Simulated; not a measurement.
# N on Ru(0001): change of the work function

How does N on the fcc site change the work function of Ru(0001) as the layer fills?

Method: plane-wave DFT, PBE, built-in PAW.

## 1. The structure

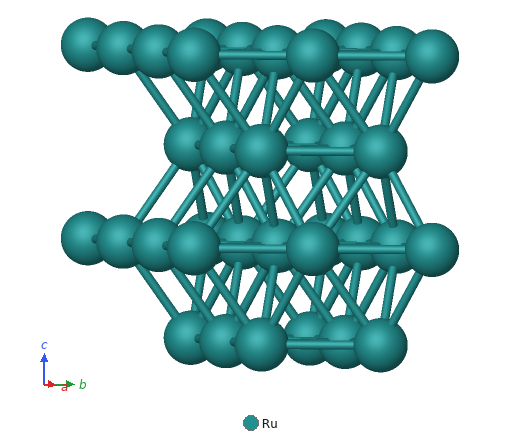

The starting structure, seen from the side, with the c axis up (ruthenium teal). 3×2×1 cells are drawn. Some periodic images of atoms are drawn too.

The cell holds 4 atoms: 4 Ru. Cell: a = 2.700 Å, b = 2.700 Å, c = 24.415 Å, α = 90.0°, β = 90.0°, γ = 60.0°. Vacuum lies along c.

## 2. The clean slab

The bare slab comes first, as the zero from which every change is counted. The two lowest layers are held at bulk places and the upper ones relax. The dipole correction removes the false field that a one-sided slab makes across the periodic vacuum, so each face gets a flat vacuum level of its own.

File input.yaml:

```yaml
crystal:
  lattice:
    - [2.7, 0.0, 0.0]
    - [1.35, 2.3382685902, 0.0]
    - [0.0, 0.0, 24.4152]
  atoms:
    - { symbol: Ru, position: [0.6666666667, 0.6666666667, 0.3686228251] }
    - { symbol: Ru, position: [0.0, 0.0, 0.4562076084] }
    - { symbol: Ru, position: [0.6666666667, 0.6666666667, 0.5437923916] }
    - { symbol: Ru, position: [0.0, 0.0, 0.6313771749] }
kpoints:
  mp_grid: { grid: [12, 12, 1] }
hamiltonian:
  xc: pbe
scf:
  occupations: { method: fermi_dirac, width: 0.1 }
  convergence: { dr2_threshold: 1.0e-08 }
efield:
  axis: 3
  dipole_correction: true
  ramp_position: 0.97
  ramp_width: 0.06
relax:
  f_tol: 0.02
  max_steps: 60
  constraints: [{ sites: [0, 1] }]
output:
  write_potential: true
  write_density: true
  volumetric_format: npy
```

The run is started by

```
dft run input.yaml --threads 4 --pin off --max-ram 6144MiB --backend cpu --events-out ev --progress --plain --runs-dir out
```

Numbers of over 12 decimals in the logs are rounded to 6 here.

What it wrote:

```text
Engine: dft, aarch64-unknown-linux-gnu
Pseudopotentials: kind: paw
Pseudopotential: Ru, paw, valence charge 16, recommended cutoff 420 eV (normal), Ru.paw
Functional definition: PBE
  parameter kappa = 0.804
  parameter beta = 0.066725
  exchange = pbe_x(kappa = kappa, mu = beta*pi^2/3)
  correlation = pbe_c(beta = beta)
Crystal: 4 atoms, lattice volume = 154.141 Å³
Basis set: ecut = 420 eV, 3063 PW (Γ), exchange–correlation on 40×40×360 points (8 copies of the dense FFT grid, shifted against one another)
Bands: 39, of which v1, the nominal top of the filled ones, is band 32 counted from 1 (31 counted from 0)
Symmetry: 6 space group operations
k-points: 19 of 144 (time reversal used)
Non-local potential: Ru, projectors of the file, l = 0: 3, l = 1: 2, l = 2: 2, l = 3: 1
PAW form: soft (Blöchl's): semilocal exchange-correlation on the pseudo side does not see the compensation charge
PAW one-centre angular grid: Ru, 590 points (default); XC on 64 Gauss nodes
Initial density: superposition of atomic densities (neutral atoms: chi_scale 0, normalization atom), corrected by the library's trained network
Initial wavefunctions: pseudopotential atomic-orbital guess
Functional: x = pbe(κ = 0.804, μ = 0.219515), c = pbe(β = 0.066725)
SCF iter   1: F=—  HF=-23512.726011 eV  |F-HF|=—  |Δ(HF+E_count)|=         —  Δρ=8.02e-3  dr2=4.20e-1  ethr=1.77e-3  p=0.000 e·Å  D=2.55e-14 V/Å  ΔV_dip=-0.00 eV  dr2_dipole=4.18e-8  V_vac-E_F(+/−)=4.75/4.75 eV  ⟨swp⟩=7.4  Hψ=3258  notcnv=0
efield: sawtooth ramp at fractional position 0.9700 (set: `efield.ramp_position`, or a place that a band, a saddle search or an elastic batch's reference lends), width 0.0600; the density the first Hamiltonian is built on has a dipole p = 0.000 e·Å; the dipole correction subtracts the counter field D = 2.55e-14 V/Å, which shifts the + side's vacuum level by -0.00 eV against the − side's; the planar-averaged density in the ramp window peaks in size at 5.1e-6 e/Å³
preconditioner: auto → LDOS  [metal: Δε(μ)=0.040 eV  Ē_g=4.722 eV  σ=0.100 eV  W_gap=0.10  n_scr=18 (ndim 8)  ℏωp=16.9 eV  f_vac=0.584  D(μ)=4.50/eV (n_scr^D=16)  β→1.0]
SCF iter   2: F=—  HF=-23512.720745 eV  |F-HF|=—  |Δ(HF+E_count)|=   5.27e-3  Δρ=3.31e-3  dr2=3.80e-2  ethr=6.57e-4  p=-0.000 e·Å  D=-1.91e-5 V/Å  ΔV_dip=0.00 eV  dr2_dipole=4.73e-7  V_vac-E_F(+/−)=5.00/5.00 eV  ⟨swp⟩=1.5  Hψ=919  notcnv=0
SCF iter   3: F=—  HF=-23512.717886 eV  |F-HF|=—  |Δ(HF+E_count)|=   2.86e-3  Δρ=6.79e-4  dr2=8.55e-4  ethr=5.94e-5  p=-0.000 e·Å  D=-7.45e-6 V/Å  ΔV_dip=0.00 eV  dr2_dipole=3.12e-7  V_vac-E_F(+/−)=5.05/5.05 eV  ⟨swp⟩=2.0  Hψ=932  notcnv=0
SCF iter   4: F=—  HF=-23512.717814 eV  |F-HF|=—  |Δ(HF+E_count)|=   7.16e-5  Δρ=1.58e-4  dr2=1.09e-4  ethr=1.34e-6  p=-0.000 e·Å  D=-6.72e-6 V/Å  ΔV_dip=0.00 eV  dr2_dipole=3.71e-8  V_vac-E_F(+/−)=5.07/5.07 eV  ⟨swp⟩=2.1  Hψ=1171  notcnv=0
SCF iter   5: F=—  HF=-23512.717807 eV  |F-HF|=—  |Δ(HF+E_count)|=   7.22e-6  Δρ=5.25e-5  dr2=8.28e-6  ethr=1.71e-7  p=0.000 e·Å  D=1.09e-6 V/Å  ΔV_dip=-0.00 eV  dr2_dipole=6.52e-10  V_vac-E_F(+/−)=5.08/5.08 eV  ⟨swp⟩=2.2  Hψ=1114  notcnv=0
SCF iter   6: F=—  HF=-23512.717808 eV  |F-HF|=—  |Δ(HF+E_count)|=   7.84e-7  Δρ=2.85e-5  dr2=1.76e-6  ethr=1.29e-8  p=-0.000 e·Å  D=-2.98e-6 V/Å  ΔV_dip=0.00 eV  dr2_dipole=1.16e-11  V_vac-E_F(+/−)=5.09/5.09 eV  ⟨swp⟩=3.0  Hψ=1433  notcnv=0
SCF iter   7: F=—  HF=-23512.717807 eV  |F-HF|=—  |Δ(HF+E_count)|=   1.27e-7  Δρ=8.99e-6  dr2=2.28e-7  ethr=2.75e-9  p=0.000 e·Å  D=5.84e-8 V/Å  ΔV_dip=-0.00 eV  dr2_dipole=4.45e-11  V_vac-E_F(+/−)=5.09/5.09 eV  ⟨swp⟩=2.5  Hψ=1217  notcnv=0
SCF iter   8: F=—  HF=-23512.717808 eV  |F-HF|=—  |Δ(HF+E_count)|=   1.93e-7  Δρ=3.54e-6  dr2=2.81e-8  ethr=3.56e-10  p=-0.000 e·Å  D=-1.02e-7 V/Å  ΔV_dip=0.00 eV  dr2_dipole=1.70e-14  V_vac-E_F(+/−)=5.09/5.09 eV  ⟨swp⟩=2.8  Hψ=1346  notcnv=0
SCF iter   9: F=-23512.717808 eV  HF=-23512.717808 eV  |F-HF|=1.65e-9  |Δ(HF+E_count)|=   2.22e-8  Δρ=1.12e-6  dr2=1.93e-9  ethr=1.56e-11  p=-0.000 e·Å  D=-1.49e-7 V/Å  ΔV_dip=0.00 eV  dr2_dipole=2.06e-13  V_vac-E_F(+/−)=5.09/5.09 eV  ⟨swp⟩=10.6  Hψ=5507  notcnv=0
SCF 1 converged in 9 iterations: F = -23512.717808 eV  dr2 = 1.93e-9
  greatest PAW one-centre occupation: 0.998 electrons in one spin orbital (limit 2), on the Ru atom at site 3 (counted from 0), in its partial waves of l = 0
relax step   1: F+E_penalty+E_count = -23512.71780769 eV  Δ(F+E_penalty+E_count) = +0.000e0 eV  max|allowed force component| = 5.365e-1 eV/Å  Δτ_max = 0.0000 Å  (9 SCF iters, accepted)
Initial density: handed on by an earlier stage of this run
Initial wavefunctions: those handed on with the density
iter 1 solved again at ethr=2.79e-4 eV; its pass at ethr=3.10e-3 eV (dr2=1.79e-1 eV) is discarded
SCF iter   1: F=—  HF=-23512.732681 eV  |F-HF|=—  |Δ(HF+E_count)|=         —  Δρ=4.18e-3  dr2=1.61e-1  ethr=2.79e-4  p=-0.000 e·Å  D=-3.92e-8 V/Å  ΔV_dip=0.00 eV  dr2_dipole=5.05e-2  V_vac-E_F(+/−)=5.08/5.08 eV  ⟨swp⟩=1.4  Hψ=2246  notcnv=0
efield: sawtooth ramp at fractional position 0.9700 (set: `efield.ramp_position`, or a place that a band, a saddle search or an elastic batch's reference lends), width 0.0600; the density the first Hamiltonian is built on has a dipole p = -0.000 e·Å; the dipole correction subtracts the counter field D = -3.92e-8 V/Å, which shifts the + side's vacuum level by +0.00 eV against the − side's; the planar-averaged density in the ramp window peaks in size at 1.2e-6 e/Å³
preconditioner: auto → LDOS  [metal: Δε(μ)=0.011 eV  Ē_g=4.777 eV  σ=0.100 eV  W_gap=0.03  n_scr=18 (ndim 8)  ℏωp=16.9 eV  f_vac=0.589  D(μ)=4.80/eV (n_scr^D=18)  β→1.0]
SCF iter   2: F=—  HF=-23512.729634 eV  |F-HF|=—  |Δ(HF+E_count)|=   3.05e-3  Δρ=1.47e-3  dr2=8.73e-3  ethr=2.51e-4  p=0.001 e·Å  D=1.54e-3 V/Å  ΔV_dip=-0.04 eV  dr2_dipole=1.08e-3  V_vac-E_F(+/−)=5.04/5.07 eV  ⟨swp⟩=1.8  Hψ=865  notcnv=0
SCF iter   3: F=—  HF=-23512.729688 eV  |F-HF|=—  |Δ(HF+E_count)|=   5.40e-5  Δρ=1.46e-3  dr2=8.06e-3  ethr=1.36e-5  p=0.002 e·Å  D=1.78e-3 V/Å  ΔV_dip=-0.04 eV  dr2_dipole=1.74e-4  V_vac-E_F(+/−)=5.04/5.08 eV  ⟨swp⟩=2.9  Hψ=1565  notcnv=0
SCF iter   4: F=—  HF=-23512.727755 eV  |F-HF|=—  |Δ(HF+E_count)|=   1.93e-3  Δρ=1.69e-4  dr2=7.46e-5  ethr=1.26e-5  p=0.001 e·Å  D=1.75e-3 V/Å  ΔV_dip=-0.04 eV  dr2_dipole=2.30e-6  V_vac-E_F(+/−)=5.03/5.07 eV  ⟨swp⟩=2.4  Hψ=1137  notcnv=0
SCF iter   5: F=—  HF=-23512.727757 eV  |F-HF|=—  |Δ(HF+E_count)|=   2.03e-6  Δρ=6.38e-5  dr2=1.06e-5  ethr=1.17e-7  p=0.001 e·Å  D=1.73e-3 V/Å  ΔV_dip=-0.04 eV  dr2_dipole=2.00e-7  V_vac-E_F(+/−)=5.03/5.07 eV  ⟨swp⟩=3.2  Hψ=1576  notcnv=0
SCF iter   6: F=—  HF=-23512.727763 eV  |F-HF|=—  |Δ(HF+E_count)|=   5.90e-6  Δρ=2.64e-5  dr2=1.28e-6  ethr=1.66e-8  p=0.001 e·Å  D=1.75e-3 V/Å  ΔV_dip=-0.04 eV  dr2_dipole=6.23e-9  V_vac-E_F(+/−)=5.03/5.07 eV  ⟨swp⟩=2.3  Hψ=1096  notcnv=0
SCF iter   7: F=—  HF=-23512.727764 eV  |F-HF|=—  |Δ(HF+E_count)|=   6.93e-7  Δρ=6.73e-6  dr2=1.28e-7  ethr=2.01e-9  p=0.002 e·Å  D=1.77e-3 V/Å  ΔV_dip=-0.04 eV  dr2_dipole=1.80e-8  V_vac-E_F(+/−)=5.03/5.07 eV  ⟨swp⟩=3.2  Hψ=1481  notcnv=0
SCF iter   8: F=—  HF=-23512.727764 eV  |F-HF|=—  |Δ(HF+E_count)|=   1.54e-7  Δρ=2.57e-6  dr2=1.73e-8  ethr=2.01e-10  p=0.002 e·Å  D=1.76e-3 V/Å  ΔV_dip=-0.04 eV  dr2_dipole=5.74e-11  V_vac-E_F(+/−)=5.03/5.07 eV  ⟨swp⟩=2.6  Hψ=1265  notcnv=0
SCF iter   9: F=-23512.727764 eV  HF=-23512.727764 eV  |F-HF|=1.10e-8  |Δ(HF+E_count)|=   8.54e-8  Δρ=8.42e-7  dr2=1.45e-9  ethr=1.56e-11  p=0.002 e·Å  D=1.77e-3 V/Å  ΔV_dip=-0.04 eV  dr2_dipole=8.76e-11  V_vac-E_F(+/−)=5.03/5.07 eV  ⟨swp⟩=10.9  Hψ=5451  notcnv=0
SCF 2 converged in 9 iterations: F = -23512.727764 eV  dr2 = 1.45e-9
relax step   2: F+E_penalty+E_count = -23512.72776402 eV  Δ(F+E_penalty+E_count) = -9.956e-3 eV  max|allowed force component| = 2.640e-1 eV/Å  Δτ_max = 0.0631 Å  (9 SCF iters, accepted)
SCF iter   1: F=—  HF=-23512.732127 eV  |F-HF|=—  |Δ(HF+E_count)|=         —  Δρ=2.15e-3  dr2=4.13e-2  ethr=5.39e-4  p=0.002 e·Å  D=1.77e-3 V/Å  ΔV_dip=-0.04 eV  dr2_dipole=1.13e-2  V_vac-E_F(+/−)=5.03/5.08 eV  ⟨swp⟩=2.5  Hψ=1222  notcnv=0
efield: sawtooth ramp at fractional position 0.9700 (set: `efield.ramp_position`, or a place that a band, a saddle search or an elastic batch's reference lends), width 0.0600; the density the first Hamiltonian is built on has a dipole p = 0.002 e·Å; the dipole correction subtracts the counter field D = 1.77e-3 V/Å, which shifts the + side's vacuum level by -0.04 eV against the − side's; the planar-averaged density in the ramp window peaks in size at 1.5e-6 e/Å³
preconditioner: auto → LDOS  [metal: Δε(μ)=0.014 eV  Ē_g=4.748 eV  σ=0.100 eV  W_gap=0.03  n_scr=18 (ndim 8)  ℏωp=16.9 eV  f_vac=0.586  D(μ)=4.73/eV (n_scr^D=18)  β→1.0]
SCF iter   2: F=—  HF=-23512.731430 eV  |F-HF|=—  |Δ(HF+E_count)|=   6.97e-4  Δρ=7.28e-4  dr2=2.45e-3  ethr=6.45e-5  p=0.001 e·Å  D=1.56e-3 V/Å  ΔV_dip=-0.04 eV  dr2_dipole=5.81e-4  V_vac-E_F(+/−)=5.04/5.08 eV  ⟨swp⟩=1.3  Hψ=911  notcnv=0
SCF iter   3: F=—  HF=-23512.731343 eV  |F-HF|=—  |Δ(HF+E_count)|=   8.72e-5  Δρ=6.75e-4  dr2=1.60e-3  ethr=3.83e-6  p=0.001 e·Å  D=1.09e-3 V/Å  ΔV_dip=-0.03 eV  dr2_dipole=1.21e-4  V_vac-E_F(+/−)=5.05/5.07 eV  ⟨swp⟩=3.1  Hψ=1548  notcnv=0
SCF iter   4: F=—  HF=-23512.731020 eV  |F-HF|=—  |Δ(HF+E_count)|=   3.23e-4  Δρ=9.48e-5  dr2=2.67e-5  ethr=2.50e-6  p=0.001 e·Å  D=1.20e-3 V/Å  ΔV_dip=-0.03 eV  dr2_dipole=7.96e-8  V_vac-E_F(+/−)=5.05/5.07 eV  ⟨swp⟩=2.0  Hψ=1076  notcnv=0
SCF iter   5: F=—  HF=-23512.731020 eV  |F-HF|=—  |Δ(HF+E_count)|=   6.03e-7  Δρ=2.91e-5  dr2=1.95e-6  ethr=4.17e-8  p=0.001 e·Å  D=1.21e-3 V/Å  ΔV_dip=-0.03 eV  dr2_dipole=2.55e-7  V_vac-E_F(+/−)=5.04/5.07 eV  ⟨swp⟩=3.1  Hψ=1467  notcnv=0
SCF iter   6: F=—  HF=-23512.731025 eV  |F-HF|=—  |Δ(HF+E_count)|=   4.88e-6  Δρ=1.06e-5  dr2=2.20e-7  ethr=3.05e-9  p=0.001 e·Å  D=1.21e-3 V/Å  ΔV_dip=-0.03 eV  dr2_dipole=2.08e-9  V_vac-E_F(+/−)=5.05/5.07 eV  ⟨swp⟩=2.2  Hψ=1072  notcnv=0
SCF iter   7: F=—  HF=-23512.731026 eV  |F-HF|=—  |Δ(HF+E_count)|=   3.04e-7  Δρ=3.59e-6  dr2=4.54e-8  ethr=3.44e-10  p=0.001 e·Å  D=1.20e-3 V/Å  ΔV_dip=-0.03 eV  dr2_dipole=5.43e-9  V_vac-E_F(+/−)=5.05/5.07 eV  ⟨swp⟩=2.9  Hψ=1360  notcnv=0
SCF iter   8: F=-23512.731026 eV  HF=-23512.731026 eV  |F-HF|=2.10e-8  |Δ(HF+E_count)|=   4.07e-8  Δρ=1.12e-6  dr2=4.97e-9  ethr=1.56e-11  p=0.001 e·Å  D=1.20e-3 V/Å  ΔV_dip=-0.03 eV  dr2_dipole=1.47e-10  V_vac-E_F(+/−)=5.05/5.08 eV  ⟨swp⟩=10.9  Hψ=5658  notcnv=0
SCF 3 converged in 8 iterations: F = -23512.731026 eV  dr2 = 4.97e-9
relax step   3: F+E_penalty+E_count = -23512.73102571 eV  Δ(F+E_penalty+E_count) = -3.262e-3 eV  max|allowed force component| = 1.726e-2 eV/Å  Δτ_max = 0.0292 Å  (8 SCF iters, accepted)
NSCF: frozen V_eff on 19 k-points
the band table was solved once a step of the walk had ended and its energy, with any forces and stress, was formed, with the checks that follow a solve (3207 applications of the Hamiltonian). They found nothing against the state; the energy, forces and stress were not computed again (output.eigenvalues in the input reference)
WARN: The input density's exchange-correlation potential varies sharply where the density is thin. Do not read a vacuum level from v_tot or v_xc, or from such a field of the output density. On a cell that repeats whose density bears no net charge and no dipole along the vacuum's axis use v_es (v_loc + v_h of the components); under efield.dipole_correction with no amplitude use v_es + v_field, which holds any external [...]
SCF converged after 8 iterations
Free energy (F): -23512.731026 eV
Harris-Foulkes:  -23512.731026 eV  (|F-HF|=2.10e-8)
Internal energy: -23512.573717 eV  (E = F + TS)
E sigma→0 (E₀):  -23512.652371 eV
Entropy (-TS):   -0.157309 eV (-39.327 meV/atom)
Fermi energy:    5.070094 eV
Dipole field:    D = 0.001218 V/Å  (p = 0.001038 e·Å, saw-weighted, corrected)
Work function:   Φ+ = 5.0457 eV   Φ− = 5.0754 eV
Levels:          The Fermi level and band energies are counted from a zero that moves with the ramp; work functions are not
--- Per-component energies (eV) ---
  E_band       = -1382.396250
  E_kinetic    = 2053.424202
  E_local      = -108450.119539  (includes V_loc(G=0)·N_el)
  E_nonlocal   = 1374.134429
  E_hartree    = 52740.331170
  E_xc         = -759.224491
  E_vxc        = -952.769082  (∫ρ·V_xc dr)
  E_paw        = -13843.557206  (= ΣΔE_a)
  E_vpaw       = -887.740778  (= ΣTr[D̂ρ^β])
  E_aug_tail   = -0.000773  (compensation charges beyond the density's cutoff)
  E_efield     = 0.000001  (sawtooth field / dipole correction)
  E_vefield    = 0.000284  (∫n·V_field dr)
  E_ewald      = 43372.438490
  E_smearing   = -0.157309  (= −TS)
  E_closure    = -0.000000  (closes the sum)
  Σ components = -23512.731026   (vs F -23512.731026, Δ=0.00e0)
--- Forces (eV/Å), atoms counted from 1 ---
  atom   1  Ru     0.00000000    -0.00000000     0.47191100
  atom   2  Ru    -0.00000000     0.00000000    -0.45864794
  atom   3  Ru    -0.00000000    -0.00000000    -0.01725956
  atom   4  Ru    -0.00000000    -0.00000000     0.00398370
  max |Σ_I F_I| component: 1.28e-5 eV/Å
--- Band table (eV; the first three rows and the last of 19) ---
  k-point 0: bands = [... 28 lower, 3.1032, 3.1032, 3.3035, 4.2564, 4.2564, 5.1708, 5.2356, 5.2356, ... 3 higher]
  k-point 1: bands = [... 28 lower, 3.1352, 3.2707, 3.3655, 4.0857, 4.2001, 4.6895, 4.9614, 5.1771, ... 3 higher]
  k-point 2: bands = [... 28 lower, 3.2004, 3.4733, 3.6256, 3.7607, 4.0789, 4.3168, 4.8058, 5.0858, ... 3 higher]
  k-point 18: bands = [... 28 lower, 3.0217, 3.8651, 4.4540, 5.7029, 5.7380, 5.7613, 6.1990, 6.2368, ... 3 higher]
--- Relaxed structure (3 steps of the walk, 3 accepted, 0 SCFs on fresh bases) ---
  F+E_penalty+E_count = -23512.73102571 eV   max|allowed force component| = 1.726e-2 eV/Å
  atoms:
    - { symbol: Ru, position: [0.666667, 0.666667, 0.3686228251] }
    - { symbol: Ru, position: [0.0, 0.0, 0.456208] }
    - { symbol: Ru, position: [0.666667, 0.666667, 0.544587] }
    - { symbol: Ru, position: [-1.39364845673726e-18, 0, 0.629989] }
```

Run time: 9.7 s. Hardware: 4 threads of Arm Neoverse V1, shared host; peak memory 0.45 GiB.

Relaxation path:

```csv
step,energy less that of the first step (eV),largest force component (eV/Å)
1,0.0000,0.5365
2,-0.0100,0.2640
3,-0.0132,0.0173
```

The run keeps the 6 symmetry operations that it works with, so distortions that break them were not tested.

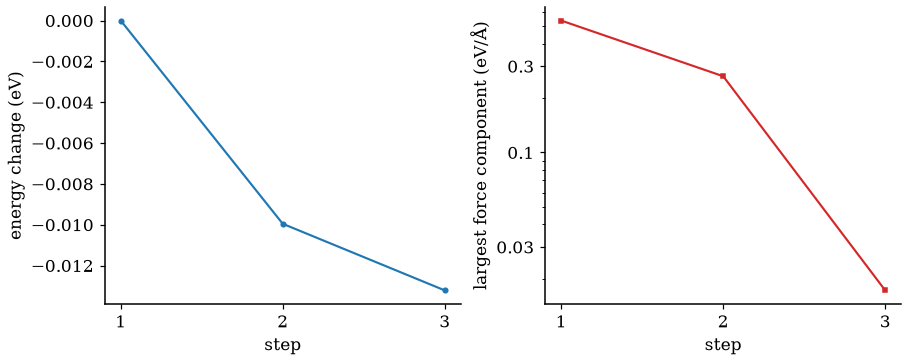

Energy and largest force along the relaxation.

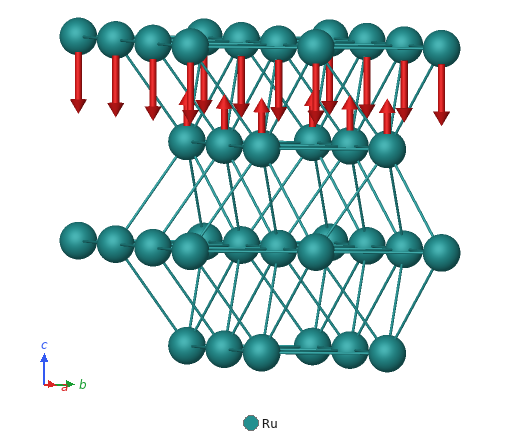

Displacements in the relaxation, exaggerated; the longest in the cell stands for 0.03 Å. 3×2×1 cells are drawn. Some periodic images of atoms are drawn too.

The atoms that moved most (Å):

| atom | dx | dy | dz | length |
| --- | --- | --- | --- | --- |
| Ru4 | 0.000 | 0.000 | -0.034 | 0.034 |
| Ru3 | 0.000 | 0.000 | 0.019 | 0.019 |

This step gave:

```yaml
energy_at_zero_smearing: -23512.6524 eV
work_function_upper_face: 5.046 eV
work_function_lower_face: 5.075 eV
dipole_along_the_normal: 0.001038 e·Å
step_between_the_vacuum_levels: -0.02975 eV
```

Running mean over 2.138 Å of the planar mean; the ramp of the sawtooth is left out. Electron's electrostatic potential energy less the Fermi level against z:

| z (Å) | electron's electrostatic potential energy less the Fermi level (eV) |
| --- | --- |
| 3 | 5.08 |
| 4 | 5.07 |
| 5 | 5.07 |
| 6 | 4.98 |
| 7 | 3.94 |
| 8 | -6.27 |
| 9 | -14.2 |
| 10 | -14.6 |
| 11 | -14.8 |
| 12 | -14.6 |
| 13 | -14.9 |
| 14 | -15.4 |
| 15 | -14.8 |
| 16 | -11.4 |
| 17 | 1.85 |
| 18 | 4.81 |
| 19 | 5.03 |
| 20 | 5.04 |
| 21 | 5.05 |

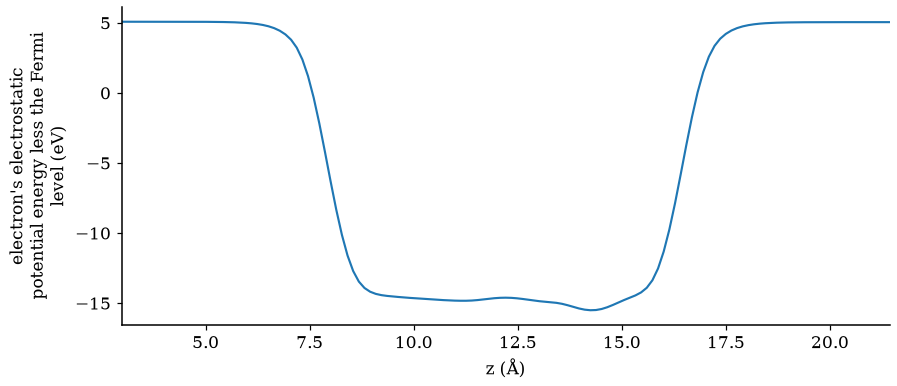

Electron's electrostatic potential energy less the Fermi level, plotted against z.

The relaxation took 3 steps and lowered the energy by 0.013 eV; the largest force on the free atoms ends at 0.017 eV/Å.

The work function of the upper face is 5.05 eV.

[end of part 1 of 3]

[Logs are printed without paths, hosts, clocks, repeated set-up lines and the standing remarks that a program may print on its own settings, such as how far it seeks lower states.]

[Hosts, paths, dates, database ids (printed as entryN), source tags and the programs' standing remarks are cut or masked in the printed files.]

[Maps of the electrostatic potential energy from the program leave out the sawtooth potential of an applied field or a dipole correction, so their vacuum need not be flat; planar profiles and work functions include it.]
